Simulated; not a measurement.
# Al2C: a trial structure relaxed, part 2 of 4

Aim: relax Al2C from this start, Fe2P type (P-62m, No. 189), and see where it ends.

DFT PBE, scalar-relativistic, plane waves, PAW. Earlier steps stand in the parts before.

**3. Rough relaxation on the coarse mesh**

Contents of input.yaml:

```yaml
crystal:
  lattice:
    - [5.7758847887, 0.0, 0.0]
    - [-2.8879423944, 5.0020629564, 0.0]
    - [0.0, 0.0, 3.377865904]
  atoms:
    - { symbol: Al, position: [0.256005, 0.0, 0.0] }
    - { symbol: Al, position: [0.743995, 0.743995, 0.0] }
    - { symbol: Al, position: [0.0, 0.256005, 0.0] }
    - { symbol: Al, position: [0.589005, 0.0, 0.5] }
    - { symbol: Al, position: [0.410995, 0.410995, 0.5] }
    - { symbol: Al, position: [0.0, 0.589005, 0.5] }
    - { symbol: C, position: [0.3333333333, 0.6666666667, 0.0] }
    - { symbol: C, position: [0.6666666667, 0.3333333333, 0.0] }
    - { symbol: C, position: [0.0, 0.0, 0.5] }
basis:
  ecutwfc: 420
kpoints:
  mp_grid: { grid: [3, 3, 6] }
hamiltonian:
  xc: pbe
scf:
  occupations: { method: gaussian, width: 0.1 }
  lower_state_search: "off"
output:
  forces: true
  stress: true
  eigenvalues: true
relax:
  adjacent_minimum: "off"
  f_tol: 0.04
  max_steps: 70
  cell: { stress_tol: 0.4 }
```

The run is started by

```console
$ dft run input.yaml --threads 1 --pin off --max-ram 2560MiB --backend cpu --events-out ev --progress --plain --runs-dir out
```

Log:

```text
Warning: RAYON_NUM_THREADS=1 ignored (pool sized by the plan → 1); use --threads N
Engine: dft, aarch64-unknown-linux-gnu
Pseudopotentials: kind: paw
Pseudopotential: Al, paw, valence charge 3, recommended cutoff 420 eV (normal), Al.paw
Pseudopotential: C, paw, valence charge 4, recommended cutoff 420 eV (normal), C.paw
Functional definition: PBE
  parameter kappa = 0.804
  parameter beta = 0.06672455060314922
  exchange = pbe_x(kappa = kappa, mu = beta*pi^2/3)
  correlation = pbe_c(beta = beta)
Crystal: 9 atoms, lattice volume = 97.591 Å³
Basis set: ecut = 420 eV, 1931 PW (Γ), exchange–correlation on 80×80×48 points (8 copies of the dense FFT grid, shifted against one another)
Bands: 24, of which v1, the nominal top of the filled ones, is band 15 counted from 1 (14 counted from 0)
Symmetry: 12 space group operations
Space group: P-62m (ITA 189), of the structure as read, at distance tolerance 4.6e-5 Å
k-points: 12 of 54 (time reversal used)
Non-local potential: Al, projectors of the file, l = 0: 2, l = 1: 2, l = 2: 1
Non-local potential: C, projectors of the file, l = 0: 2, l = 1: 2, l = 2: 1
PAW form: soft (Blöchl's): semilocal exchange-correlation on the pseudo side does not see the compensation charge
PAW one-centre angular grid: Al, 110 points (default); XC on 64 Gauss nodes
PAW one-centre angular grid: C, 110 points (default); XC on 64 Gauss nodes
Initial density: superposition of atomic densities (neutral atoms: chi_scale 0, normalization atom), corrected by the library's trained network
Initial wavefunctions: pseudopotential atomic-orbital guess
Functional: x = pbe(κ = 0.804, μ = 0.2195149727645171), c = pbe(β = 0.06672455060314922)
SCF iter   1: F=—  HF=-3970.169990 eV  |F-HF|=—  |Δ(HF+E_count)|=         —  Δρ=5.32e-3  dr2=4.00e-2  ethr=1.77e-3  ⟨swp⟩=6.2  Hψ=1530  notcnv=0  defer=1
preconditioner: auto → Kerker (q_TF=auto, 2.241 Å⁻¹)  [metal: Δε(μ)=0.064 eV  Ē_g=9.305 eV  σ=0.100 eV  W_gap=0.34  n_scr=14 (ndim 8)  ℏωp=20.6 eV  f_vac=0.000  D(μ)=4.03/eV (n_scr^D=32)]
SCF iter   2: F=—  HF=-3970.163027 eV  |F-HF|=—  |Δ(HF+E_count)|=   6.96e-3  Δρ=3.14e-3  dr2=1.45e-2  ethr=1.33e-4  ⟨swp⟩=1.0  Hψ=384  notcnv=0  defer=2
SCF iter   3: F=—  HF=-3970.159657 eV  |F-HF|=—  |Δ(HF+E_count)|=   3.37e-3  Δρ=6.27e-4  dr2=4.65e-4  ethr=4.83e-5  ⟨swp⟩=2.8  Hψ=384  notcnv=0  defer=2
SCF iter   4: F=—  HF=-3970.159556 eV  |F-HF|=—  |Δ(HF+E_count)|=   1.01e-4  Δρ=1.86e-4  dr2=3.70e-5  ethr=1.55e-6  ⟨swp⟩=2.4  Hψ=405  notcnv=0  defer=2
SCF iter   5: F=—  HF=-3970.159692 eV  |F-HF|=—  |Δ(HF+E_count)|=   1.36e-4  Δρ=5.77e-5  dr2=3.52e-6  ethr=1.23e-7  ⟨swp⟩=2.4  Hψ=409  notcnv=0  defer=2
SCF iter   6: F=—  HF=-3970.159691 eV  |F-HF|=—  |Δ(HF+E_count)|=   9.65e-7  Δρ=9.73e-6  dr2=1.18e-7  ethr=1.17e-8  ⟨swp⟩=2.2  Hψ=409  notcnv=0  defer=2
SCF iter   7: F=-3970.159691 eV  HF=-3970.159691 eV  |F-HF|=1.20e-9  |Δ(HF+E_count)|=   3.93e-8  Δρ=2.30e-6  dr2=4.22e-9  ethr=3.33e-10  ⟨swp⟩=8.7  Hψ=1124  notcnv=0
SCF 1 converged in 7 iterations: F = -3970.159691 eV  dr2 = 4.22e-9
relax step   1: F+E_penalty+E_count = -3970.15969122 eV  Δ(F+E_penalty+E_count) = +0.000e0 eV  max|allowed force component| = 8.827e-1 eV/Å  Δτ_max = 0.0000 Å  P = +10.239 GPa  Ω = 97.591 Å³  (7 SCF iters, dr2 threshold 1.00e-7 eV, accepted)
Crystal: 9 atoms, lattice volume = 101.603 Å³
Basis set: ecut = 420 eV, 1991 PW (Γ), exchange–correlation on 80×80×48 points (8 copies of the dense FFT grid, shifted against one another)
Initial density: handed on by an earlier stage of this run
Initial wavefunctions: those handed on with the density
iter 1 solved again at ethr=1.21e-4 eV; its pass at ethr=3.10e-3 eV (dr2=3.64e-2 eV) is discarded
SCF iter   1: F=—  HF=-3970.440684 eV  |F-HF|=—  |Δ(HF+E_count)|=         —  Δρ=4.62e-3  dr2=3.68e-2  ethr=1.21e-4  ⟨swp⟩=1.1  Hψ=1742  notcnv=0
preconditioner: auto → Kerker (q_TF=auto, 2.226 Å⁻¹)  [metal: Δε(μ)=0.082 eV  Ē_g=9.024 eV  σ=0.100 eV  W_gap=0.44  n_scr=14 (ndim 8)  ℏωp=20.2 eV  f_vac=0.000  D(μ)=5.27/eV (n_scr^D=44)]
SCF iter   2: F=—  HF=-3970.431855 eV  |F-HF|=—  |Δ(HF+E_count)|=   8.83e-3  Δρ=2.05e-3  dr2=7.72e-3  ethr=1.21e-4  ⟨swp⟩=1.9  Hψ=399  notcnv=0
SCF iter   3: F=—  HF=-3970.429400 eV  |F-HF|=—  |Δ(HF+E_count)|=   2.46e-3  Δρ=6.54e-4  dr2=6.96e-4  ethr=2.57e-5  ⟨swp⟩=1.8  Hψ=365  notcnv=0
SCF iter   4: F=—  HF=-3970.429315 eV  |F-HF|=—  |Δ(HF+E_count)|=   8.45e-5  Δρ=1.34e-4  dr2=2.28e-5  ethr=2.32e-6  ⟨swp⟩=2.4  Hψ=440  notcnv=0
SCF iter   5: F=—  HF=-3970.429307 eV  |F-HF|=—  |Δ(HF+E_count)|=   7.64e-6  Δρ=4.91e-5  dr2=3.52e-6  ethr=7.60e-8  ⟨swp⟩=2.7  Hψ=429  notcnv=0
SCF iter   6: F=-3970.429307 eV  HF=-3970.429307 eV  |F-HF|=5.17e-8  |Δ(HF+E_count)|=   6.19e-7  Δρ=9.82e-6  dr2=1.09e-7  ethr=3.00e-9  ⟨swp⟩=5.9  Hψ=1247  notcnv=0
SCF 2 converged in 6 iterations: F = -3970.429307 eV  dr2 = 1.09e-7
relax step   2: F+E_penalty+E_count = -3970.42930678 eV  Δ(F+E_penalty+E_count) = -2.696e-1 eV  max|allowed force component| = 2.860e-1 eV/Å  Δτ_max = 0.0387 Å  P = +3.907 GPa  Ω = 101.603 Å³  energy of the carried Pulay correction = -4.967e-3 eV  (6 SCF iters, dr2 threshold 9.00e-7 eV, accepted)
Crystal: 9 atoms, lattice volume = 104.378 Å³
Basis set: ecut = 420 eV, 2051 PW (Γ), exchange–correlation on 80×80×48 points (8 copies of the dense FFT grid, shifted against one another)
iter 1 solved again at ethr=3.75e-5 eV; its pass at ethr=3.10e-3 eV (dr2=1.13e-2 eV) is discarded
SCF iter   1: F=—  HF=-3970.482969 eV  |F-HF|=—  |Δ(HF+E_count)|=         —  Δρ=2.49e-3  dr2=1.13e-2  ethr=3.75e-5  ⟨swp⟩=1.0  Hψ=1658  notcnv=0
preconditioner: auto → Resta (q_TF=auto, 2.216 Å⁻¹)  ε∞=6.1  [insulator: Δε(μ)=0.111 eV  Ē_g=8.855 eV  σ=0.100 eV  W_gap=0.54  n_scr=26 (ndim 8)  ℏωp=19.9 eV  f_vac=0.000  D(μ)=4.77/eV (n_scr^D=44)  ε∞_Penn≈6.1]
SCF iter   2: F=—  HF=-3970.480604 eV  |F-HF|=—  |Δ(HF+E_count)|=   2.37e-3  Δρ=1.20e-3  dr2=2.50e-3  ethr=3.75e-5  ⟨swp⟩=1.0  Hψ=288  notcnv=0
SCF iter   3: F=—  HF=-3970.479846 eV  |F-HF|=—  |Δ(HF+E_count)|=   7.58e-4  Δρ=2.04e-4  dr2=4.22e-5  ethr=8.34e-6  ⟨swp⟩=2.4  Hψ=436  notcnv=0
SCF iter   4: F=—  HF=-3970.479939 eV  |F-HF|=—  |Δ(HF+E_count)|=   9.29e-5  Δρ=2.23e-5  dr2=5.31e-7  ethr=1.41e-7  ⟨swp⟩=1.6  Hψ=367  notcnv=0
iter 5 did not close the SCF: its close was put off for the readings that it lacked (scf_convergence_deferred on its scf_iter line)
SCF iter   5: F=-3970.479939 eV  HF=-3970.479939 eV  |F-HF|=1.68e-9  |Δ(HF+E_count)|=   2.20e-7  Δρ=2.60e-6  dr2=5.18e-9  ethr=1.77e-9  ⟨swp⟩=2.4  Hψ=451  notcnv=0
SCF iter   6: F=-3970.479939 eV  HF=-3970.479939 eV  |F-HF|=1.36e-11  |Δ(HF+E_count)|=   1.02e-9  Δρ=2.99e-7  dr2=7.54e-11  ethr=1.73e-11  ⟨swp⟩=1.3  Hψ=857  notcnv=0
SCF 3 converged in 6 iterations: F = -3970.479939 eV  dr2 = 7.54e-11
relax step   3: F+E_penalty+E_count = -3970.47993883 eV  Δ(F+E_penalty+E_count) = -5.063e-2 eV  max|allowed force component| = 1.361e-1 eV/Å  Δτ_max = 0.0160 Å  P = +0.714 GPa  Ω = 104.378 Å³  energy of the carried Pulay correction = -8.288e-3 eV  (6 SCF iters, dr2 threshold 9.00e-7 eV, accepted)
[... from here on, the SCF cycles and remarks between the steps are left out ...]
relax step   4: F+E_penalty+E_count = -3970.51733880 eV  Δ(F+E_penalty+E_count) = -3.740e-2 eV  max|allowed force component| = 1.081e-1 eV/Å  Δτ_max = 0.0236 Å  P = -0.555 GPa  Ω = 105.965 Å³  energy of the carried Pulay correction = -1.015e-2 eV  (6 SCF iters, dr2 threshold 9.00e-7 eV, accepted)
relax step   5: F+E_penalty+E_count = -3970.62911926 eV  Δ(F+E_penalty+E_count) = -1.118e-1 eV  max|allowed force component| = 1.333e-1 eV/Å  Δτ_max = 0.0514 Å  P = +0.225 GPa  Ω = 107.382 Å³  energy of the carried Pulay correction = -1.178e-2 eV  (6 SCF iters, dr2 threshold 9.00e-7 eV, accepted)
relax step   6: F+E_penalty+E_count = -3970.76575976 eV  Δ(F+E_penalty+E_count) = -1.366e-1 eV  max|allowed force component| = 2.323e-1 eV/Å  Δτ_max = 0.0505 Å  P = +2.078 GPa  Ω = 108.985 Å³  energy of the carried Pulay correction = -1.361e-2 eV  (6 SCF iters, dr2 threshold 9.00e-7 eV, accepted)
relax step   7: F+E_penalty+E_count = -3971.06602565 eV  Δ(F+E_penalty+E_count) = -3.003e-1 eV  max|allowed force component| = 2.457e-1 eV/Å  Δτ_max = 0.0300 Å  P = +1.781 GPa  Ω = 111.054 Å³  energy of the carried Pulay correction = -1.592e-2 eV  (6 SCF iters, dr2 threshold 9.00e-7 eV, accepted)
relax step   8: F+E_penalty+E_count = -3971.29734610 eV  Δ(F+E_penalty+E_count) = -2.313e-1 eV  max|allowed force component| = 2.784e-1 eV/Å  Δτ_max = 0.0150 Å  P = +2.549 GPa  Ω = 112.310 Å³  energy of the carried Pulay correction = -1.730e-2 eV  (6 SCF iters, dr2 threshold 9.00e-7 eV, accepted)
relax step   9: F+E_penalty+E_count = -3971.39262966 eV  Δ(F+E_penalty+E_count) = -9.528e-2 eV  max|allowed force component| = 5.966e-2 eV/Å  Δτ_max = 0.0264 Å  P = -0.815 GPa  Ω = 116.052 Å³  energy of the carried Pulay correction = -2.132e-2 eV  (6 SCF iters, dr2 threshold 9.00e-7 eV, accepted)
relax step  10: F+E_penalty+E_count = -3971.40036303 eV  Δ(F+E_penalty+E_count) = -7.733e-3 eV  max|allowed force component| = 2.805e-2 eV/Å  Δτ_max = 0.0063 Å  P = -0.256 GPa  Ω = 116.282 Å³  energy of the carried Pulay correction = -2.156e-2 eV  (6 SCF iters, dr2 threshold 9.00e-7 eV, accepted)
relax step  11: F+E_penalty+E_count = -3971.40121061 eV  Δ(F+E_penalty+E_count) = -8.476e-4 eV  max|allowed force component| = 2.522e-2 eV/Å  Δτ_max = 0.0042 Å  P = +0.072 GPa  Ω = 115.884 Å³  energy of the carried Pulay correction = -2.114e-2 eV  (6 SCF iters, dr2 threshold 4.44e-7 eV, accepted)
relax step  12: F+E_penalty+E_count = -3971.62893818 eV  Δ(F+E_penalty+E_count) = -2.277e-1 eV  max|allowed force component| = 2.670e-2 eV/Å  Δτ_max = 0.0000 Å  P = +1.450 GPa  Ω = 115.884 Å³  stress off target by 3.56e0 GPa  SCF on the basis re-selected at this cell (its energy is not comparable with the rows above)  (6 SCF iters)
relax step  13: F+E_penalty+E_count = -3971.67815008 eV  Δ(F+E_penalty+E_count) = -4.921e-2 eV  max|allowed force component| = 9.184e-2 eV/Å  Δτ_max = 0.0116 Å  P = +0.523 GPa  Ω = 118.651 Å³  energy of the carried Pulay correction = -2.883e-3 eV  (6 SCF iters, dr2 threshold 9.00e-7 eV, accepted)
relax step  14: F+E_penalty+E_count = -3971.68472170 eV  Δ(F+E_penalty+E_count) = -6.572e-3 eV  max|allowed force component| = 3.518e-2 eV/Å  Δτ_max = 0.0122 Å  P = -0.090 GPa  Ω = 120.370 Å³  energy of the carried Pulay correction = -5.001e-3 eV  (6 SCF iters, dr2 threshold 9.00e-7 eV, accepted)
Basis set: ecut = 420 eV, 2325 PW (Γ), exchange–correlation on 80×80×64 points (8 copies of the dense FFT grid, shifted against one another)
iter 1 solved again at ethr=1.22e-7 eV; its pass at ethr=3.10e-3 eV (dr2=3.67e-5 eV) is discarded
SCF iter   1: F=—  HF=-3971.690988 eV  |F-HF|=—  |Δ(HF+E_count)|=         —  Δρ=1.52e-4  dr2=4.46e-6  ethr=1.22e-7  ⟨swp⟩=2.9  Hψ=2151  notcnv=0
preconditioner: auto → Resta (q_TF=auto, 2.164 Å⁻¹)  ε∞=6.3  [insulator: Δε(μ)=0.148 eV  Ē_g=8.076 eV  σ=0.100 eV  W_gap=0.54  n_scr=20 (ndim 8)  ℏωp=18.5 eV  f_vac=0.000  D(μ)=2.95/eV (n_scr^D=20)  ε∞_Penn≈6.3]
SCF iter   2: F=—  HF=-3971.691138 eV  |F-HF|=—  |Δ(HF+E_count)|=   1.50e-4  Δρ=7.91e-5  dr2=9.77e-7  ethr=1.49e-8  ⟨swp⟩=2.3  Hψ=469  notcnv=0
SCF iter   3: F=—  HF=-3971.691144 eV  |F-HF|=—  |Δ(HF+E_count)|=   5.80e-6  Δρ=6.81e-6  dr2=9.03e-9  ethr=3.26e-9  ⟨swp⟩=2.0  Hψ=462  notcnv=0
iter 4 did not close the SCF: its close was put off for the readings that it lacked (scf_convergence_deferred on its scf_iter line)
SCF iter   4: F=-3971.691144 eV  HF=-3971.691144 eV  |F-HF|=1.17e-10  |Δ(HF+E_count)|=   4.12e-8  Δρ=6.21e-7  dr2=2.05e-10  ethr=3.01e-11  ⟨swp⟩=2.1  Hψ=456  notcnv=0
iter 5 did not close the SCF: its close was put off for the readings that it lacked (scf_convergence_deferred on its scf_iter line)
SCF iter   5: F=-3971.691144 eV  HF=-3971.691144 eV  |F-HF|=9.09e-13  |Δ(HF+E_count)|=  1.46e-10  Δρ=1.04e-7  dr2=1.19e-11  ethr=1.00e-12  ⟨swp⟩=2.2  Hψ=447  notcnv=0
SCF iter   6: F=-3971.691144 eV  HF=-3971.691144 eV  |F-HF|=4.55e-13  |Δ(HF+E_count)|=  1.82e-12  Δρ=1.45e-8  dr2=2.76e-13  ethr=1.00e-12  ⟨swp⟩=1.0  Hψ=624  notcnv=0
SCF 15 converged in 6 iterations: F = -3971.691144 eV  dr2 = 2.76e-13
relax step  15: F+E_penalty+E_count = -3971.69114364 eV  Δ(F+E_penalty+E_count) = -6.422e-3 eV  max|allowed force component| = 3.521e-2 eV/Å  Δτ_max = 0.0000 Å  P = -0.087 GPa  Ω = 120.370 Å³  stress off target by 2.05e-1 GPa  SCF on the basis re-selected at this cell (its energy is not comparable with the rows above)  (6 SCF iters)
basis re-selected at this cell: Δ(F+E_penalty+E_count) = -6.422e-3 eV, ΔP = +0.002 GPa vs the last step (what re-selecting the basis moved, of the pressure what is left beyond the Pulay correction that the steps carried, after the strain that the cell walked since its last selection, with what the two solves' SCF thresholds leave and, on support functions, any second-order correction that the steps lacked; it is no measure of the basis error at this ecutwfc). The dense FFT grid was sized anew with the basis: this SCF ran on 40×40×32 points, the steps before it on 40×40×30, so part of this shift can come from that change (see relax.cell in the input reference). This SCF's stress stands 2.05e-1 GPa from its target on what of the cell is left free (relax.cell.stress_tol is 4.00e-1 GPa) and its largest allowed force component is 3.52e-2 eV/Å (relax.f_tol is 4.00e-2 eV/Å): within both
SCF converged after 6 iterations
Free energy (F): -3971.691144 eV
Harris-Foulkes:  -3971.691144 eV  (|F-HF|=4.55e-13)
Internal energy: -3971.676397 eV  (E = F + TS)
E sigma→0 (E₀):  -3971.683770 eV
Entropy (-TS):   -0.014746 eV (-1.638 meV/atom)
Fermi energy:    8.389571 eV
--- Per-component energies (eV) ---
  E_band       = 81.558693
  E_kinetic    = 391.979617
  E_local      = -297.885821  (includes V_loc(G=0)·N_el)
  E_nonlocal   = 144.951278
  E_hartree    = 115.467396
  E_xc         = -380.670955
  E_vxc        = -349.799982  (∫ρ·V_xc dr)
  E_paw        = -3099.207500  (= ΣΔE_a)
  E_vpaw       = -38.621189  (= ΣTr[D̂ρ^β])
  E_aug_tail   = 0.000002  (compensation charges beyond the density's cutoff)
  E_ewald      = -846.310414
  E_smearing   = -0.014746  (= −TS)
  E_closure    = 0.000000  (closes the sum)
  Σ components = -3971.691144   (vs F -3971.691144, Δ=0.00e0)
--- Forces (eV/Å), atoms counted from 1 ---
  atom   1  Al    -0.03521077    -0.00000000     0.00000000
  atom   2  Al     0.01760538     0.03049342     0.00000000
  atom   3  Al     0.01760538    -0.03049342     0.00000000
  atom   4  Al     0.00428773     0.00000000     0.00000000
  atom   5  Al    -0.00214386    -0.00371328     0.00000000
  atom   6  Al    -0.00214386     0.00371328     0.00000000
  atom   7  C      0.00000000     0.00000000     0.00000000
  atom   8  C     -0.00000000    -0.00000000     0.00000000
  atom   9  C     -0.00000000    -0.00000000     0.00000000
  max |Σ_I F_I| component: 9.83e-17 eV/Å
--- Stress (GPa, compression-positive) ---
       -0.028816       0.000000       0.000000
        0.000000      -0.028816       0.000000
        0.000000       0.000000      -0.204755
  P = ⅓ Tr σ = -0.0875 GPa (-0.875 kbar)
--- Band table (eV; the first three rows and the last of 12) ---
  k-point 0: bands = ["-5.2968", "-2.6937", "-2.1658", "1.9332", "1.9332", "1.9763", "1.9763", "2.5787", "3.9179", "5.0239", "5.8264", "5.8264", "6.1520", "6.4061", "7.8210", "8.5326", "8.5326", "9.8811", "9.8811", "10.0217", "10.0217", "11.0823", "11.0823", "13.9537"]
  k-point 1: bands = ["-5.1571", "-2.8274", "-2.1274", "1.7867", "2.0528", "2.0528", "2.1357", "2.1357", "3.8129", "5.3955", "5.3955", "5.4483", "5.5283", "7.4087", "7.4192", "7.4192", "9.0193", "9.6901", "9.6901", "11.3509", "11.3509", "11.5614", "11.5614", "13.5575"]
  k-point 2: bands = ["-4.7748", "-3.2439", "-2.0467", "1.2803", "2.3372", "2.3372", "2.5990", "2.5990", "2.6701", "4.4717", "4.4717", "4.6397", "6.2070", "6.2070", "7.6472", "9.1085", "9.6187", "9.6187", "10.7474", "11.8487", "11.8487", "12.3315", "13.0781", "13.0781"]
  k-point 11: bands = ["-3.3487", "-3.3487", "-3.2685", "-0.1027", "0.6555", "0.6555", "3.5149", "3.5149", "4.1546", "4.9122", "4.9122", "5.8885", "6.1458", "9.1637", "9.1637", "9.8542", "9.8542", "9.9665", "10.5141", "10.5141", "11.5478", "11.5478", "11.5482", "13.1141"]
--- Relaxed structure (13 steps of the walk, 13 accepted, 2 SCFs on fresh bases) ---
  F+E_penalty+E_count = -3971.69114364 eV   max|allowed force component| = 3.521e-2 eV/Å   (the final SCF, on the basis selected at the relaxed cell)
  cell:  # Å, volume = 120.3698 Å³
    - [5.519459773053122, 2.758612725554548e-11, 0.0]
    - [-2.759729886550451, 4.7799923786165035, 0.0]
    - [0.0, 0.0, 4.56240434867017]
  atoms:
    - { symbol: Al, position: [0.2922682265563483, 1.2995551500448178e-18, 0.0] }
    - { symbol: Al, position: [0.7077317734436517, 0.7077317734436515, 0.0] }
    - { symbol: Al, position: [-5.551115123125783e-17, 0.2922682265563482, 0.0] }
    - { symbol: Al, position: [0.625409355041381, 1.0708159445793725e-18, 0.49999999999999994] }
    - { symbol: Al, position: [0.3745906449586189, 0.37459064495861877, 0.49999999999999994] }
    - { symbol: Al, position: [-5.551115123125783e-17, 0.625409355041381, 0.49999999999999994] }
    - { symbol: C, position: [0.33333333333333326, 0.6666666666666667, 0.0] }
    - { symbol: C, position: [0.6666666666666667, 0.33333333333333326, 0.0] }
    - { symbol: C, position: [2.504678279140014e-19, 5.00935655823667e-19, 0.49999999999999994] }
```

Wall time 93 s (1 thread of Arm Neoverse N1, shared host); peak memory 0.32 GiB.

Relaxation path:

```csv
step,E - E(step 1) (eV/cell),largest force component (eV/Å),pressure (GPa),volume (Å³)
1,0.0000,0.8827,10.24,97.59
2,-0.2696,0.2860,3.91,101.60
3,-0.3202,0.1361,0.71,104.38
4,-0.3576,0.1081,-0.55,105.97
5,-0.4694,0.1333,0.23,107.38
6,-0.6061,0.2323,2.08,108.99
7,-0.9063,0.2457,1.78,111.05
8,-1.1377,0.2784,2.55,112.31
9,-1.2329,0.0597,-0.81,116.05
10,-1.2407,0.0280,-0.26,116.28
11,-1.2415,0.0252,0.07,115.88
12,-1.4692,0.0267,1.45,115.88
13,-1.5185,0.0918,0.52,118.65
14,-1.5250,0.0352,-0.09,120.37
15,-1.5315,0.0352,-0.09,120.37
```

Step 1 is the start. Steps 12, 15 each repeat the geometry before them on a plane-wave basis chosen anew, so the energy can jump there without any move.

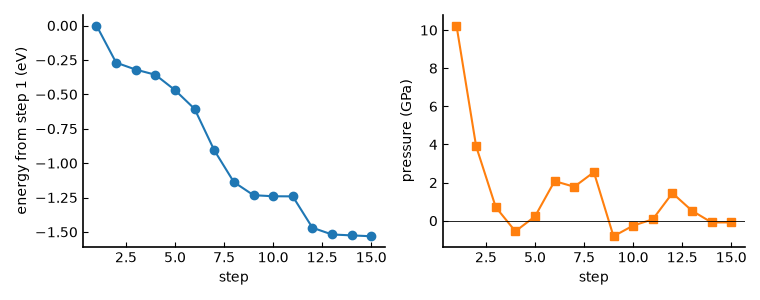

Energy and pressure along the relaxation.

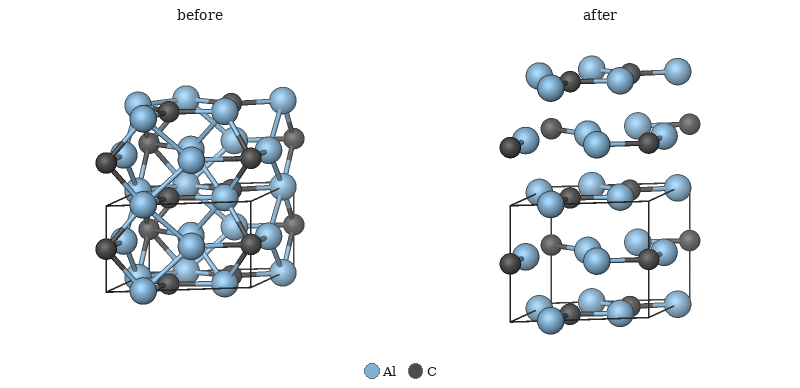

The structure before (left) and after (right) the relaxation, drawn at the same scale.

|  | before | after | change |
| --- | --- | --- | --- |
| a (Å) | 5.776 | 5.519 | -4.4 % |
| b (Å) | 5.776 | 5.519 | -4.4 % |
| c (Å) | 3.378 | 4.562 | +35.1 % |
| volume (Å³/atom) | 10.84 | 13.37 | +23.3 % |
| shortest distance (Å) | 2.183 | 1.963 | -10.1 % |
| space group (0.01 Å) | P-62m | P-62m | same |

The run keeps the 12 symmetry operations of the start, so it could not have lowered the symmetry.

[end of part 2 of 4]
